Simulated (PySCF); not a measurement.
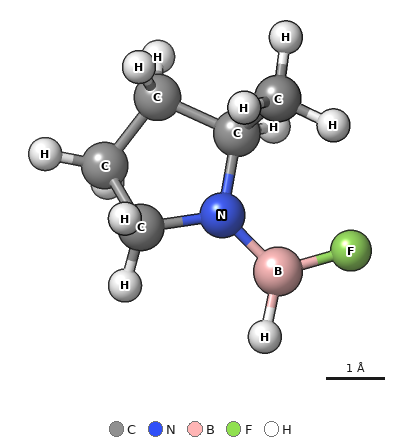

Fig. 1: The input geometry (ball-and-stick view, seen at a tilt).

**C₅H₁₁BFN: excited-state calculation**

System: C₅H₁₁BFN.
Method: TDDFT PBE0/def2-SVPD, vertical, gas phase, core orbitals frozen in the response (PySCF 2.14.0).

The run did not end well. The geometry comes from this level: GFN2-xTB.

**What the program printed**
```
final grid: 148936 points
cycle   1  E = -375.8233925411  dE =  1.014e+00  |g| = 8.228e-01  |ddm| = 6.189e+00
cycle   2  E = -375.9833756902  dE = -1.600e-01  |g| = 3.135e-01  |ddm| = 2.457e+00
cycle   3  E = -376.0072800721  dE = -2.390e-02  |g| = 1.141e-01  |ddm| = 6.869e-01
cycle   4  E = -376.0124360907  dE = -5.156e-03  |g| = 6.189e-02  |ddm| = 3.525e-01
cycle   5  E = -376.0142111041  dE = -1.775e-03  |g| = 3.467e-02  |ddm| = 1.531e-01
cycle   6  E = -376.0148676902  dE = -6.566e-04  |g| = 2.137e-02  |ddm| = 1.001e-01
cycle   7  E = -376.0151410737  dE = -2.734e-04  |g| = 1.367e-02  |ddm| = 6.486e-02
cycle   8  E = -376.0152586480  dE = -1.176e-04  |g| = 9.615e-03  |ddm| = 4.701e-02
cycle   9  E = -376.0153152516  dE = -5.660e-05  |g| = 6.902e-03  |ddm| = 3.126e-02
cycle  10  E = -376.0153436018  dE = -2.835e-05  |g| = 5.048e-03  |ddm| = 2.194e-02
cycle  11  E = -376.0153579043  dE = -1.430e-05  |g| = 3.874e-03  |ddm| = 1.526e-02
cycle  12  E = -376.0153655117  dE = -7.607e-06  |g| = 2.958e-03  |ddm| = 1.089e-02
cycle  13  E = -376.0153697028  dE = -4.191e-06  |g| = 2.223e-03  |ddm| = 8.194e-03
cycle  14  E = -376.0153719340  dE = -2.231e-06  |g| = 1.726e-03  |ddm| = 5.860e-03
cycle  15  E = -376.0153731851  dE = -1.251e-06  |g| = 1.329e-03  |ddm| = 4.504e-03
cycle  16  E = -376.0153738859  dE = -7.009e-07  |g| = 1.024e-03  |ddm| = 3.400e-03
cycle  17  E = -376.0153742849  dE = -3.990e-07  |g| = 7.836e-04  |ddm| = 2.622e-03
cycle  18  E = -376.0153745104  dE = -2.255e-07  |g| = 5.976e-04  |ddm| = 1.993e-03
cycle  19  E = -376.0153746373  dE = -1.269e-07  |g| = 4.591e-04  |ddm| = 1.515e-03
cycle  20  E = -376.0153747100  dE = -7.271e-08  |g| = 3.505e-04  |ddm| = 1.162e-03
cycle  21  E = -376.0153747517  dE = -4.170e-08  |g| = 2.665e-04  |ddm| = 8.946e-04
cycle  22  E = -376.0153747756  dE = -2.389e-08  |g| = 2.025e-04  |ddm| = 6.862e-04
cycle  23  E = -376.0153747893  dE = -1.372e-08  |g| = 1.540e-04  |ddm| = 5.262e-04
cycle  24  E = -376.0153747972  dE = -7.871e-09  |g| = 1.172e-04  |ddm| = 4.042e-04
cycle  25  E = -376.0153748017  dE = -4.533e-09  |g| = 8.915e-05  |ddm| = 3.114e-04
cycle  26  E = -376.0153748044  dE = -2.612e-09  |g| = 6.776e-05  |ddm| = 2.398e-04
cycle  27  E = -376.0153748059  dE = -1.505e-09  |g| = 5.156e-05  |ddm| = 1.851e-04
cycle  28  E = -376.0153748067  dE = -8.685e-10  |g| = 3.917e-05  |ddm| = 1.421e-04
cycle  29  E = -376.0153748072  dE = -4.995e-10  |g| = 2.975e-05  |ddm| = 1.093e-04
level shift removed, Fock matrix diagonalised once more
converged SCF energy = -376.0153748072

Static polarisability (au): isotropic 78.243, principal 66.638 81.161 86.929

Singlet excitations
state   eV       nm        f      main configurations
  1   6.6192    187.3   0.01741   H->L 0.90
  2   6.8111    182.0   0.12988   H->L+1 0.89
  3   7.3732    168.2   0.00577   H->L+2 0.97
  4   7.4927    165.5   0.00779   H->L+3 0.96
  5   7.6574    161.9   0.08406   H->L+4 0.94
  6   8.2292    150.7   0.01859   H->L+5 0.96
  7   8.2794    149.8   0.00921   H->L+6 0.68, H->L+7 0.14
  8   8.3725    148.1   0.01076   H-1->L 0.29, H-1->L+1 0.25, H->L+6 0.15
  9   8.4711    146.4   0.01778   H->L+7 0.78, H->L+6 0.15
 10   8.7325    142.0   0.04223   H->L+8 0.93
 11   8.7852    141.1   0.00552   H-1->L 0.50, H-2->L 0.26, H-1->L+1 0.14
 12   8.9089    139.2   0.00598   H-2->L 0.50, H-3->L 0.24, H-1->L+1 0.14
```

This output came from the following input.

**The input**
```
{"job": {"kind": "uv", "xc": "PBE0", "basis": "def2-SVPD", "nstates": 12, "ntriplets": 0, "tda": false, "max_iter": 2, "scf": {"level_shift": 0.9, "max_cycle": 86}}, "charge": 0, "multiplicity": 1}
C      0.291685     1.930148     0.519452
C     -0.063582     0.729543    -0.354804
C     -1.496227     0.225054    -0.101766
C     -1.357054    -1.293699    -0.011842
C      0.033856    -1.443567     0.597141
N      0.806126    -0.413511    -0.067791
B      2.136588    -0.496932    -0.423959
F      2.692322     0.535274    -1.073229
H      0.225975     1.663878     1.572400
H      1.305580     2.256024     0.305766
H     -0.390649     2.753136     0.320061
H      0.073893     1.011011    -1.404591
H     -2.180987     0.534414    -0.888729
H     -1.862660     0.620374     0.846593
H     -1.372280    -1.739108    -1.007204
H     -2.134095    -1.756350     0.593215
H      0.479754    -2.423737     0.433419
H     -0.005041    -1.251684     1.677522
H      2.806994    -1.431019    -0.199229
```

The first line tells a small driver script what to run in PySCF; the rest is the geometry in Å.

Command:
```bash
OMP_NUM_THREADS=1 python <driver script> task.json out
```

**Outcome**

```json
{"quantity": "outcome", "value": "not converged"}
{"quantity": "total energy", "value": "−376.015375 hartree"}
{"quantity": "HOMO", "value": "−7.16 eV"}
{"quantity": "LUMO", "value": "0.55 eV"}
{"quantity": "dipole moment", "value": "2.73 D"}
{"quantity": "mean polarisability", "value": "78.24 a.u."}
{"quantity": "lowest excitation", "value": "6.62 eV"}
{"quantity": "hardware", "value": "1 CPU thread, shared host"}
{"quantity": "wall time", "value": "2.3 min"}
{"quantity": "peak memory", "value": "0.96 GiB"}
```

**What went wrong**

Some settings of this run were drawn to be unusual or wrong. The run did not converge. At least one of its steps failed, so the values that rest on that step are not results. Checks after the run noted: response equations did not converge.

Hardware: one thread of Arm Neoverse N1. The machine was shared with other jobs.
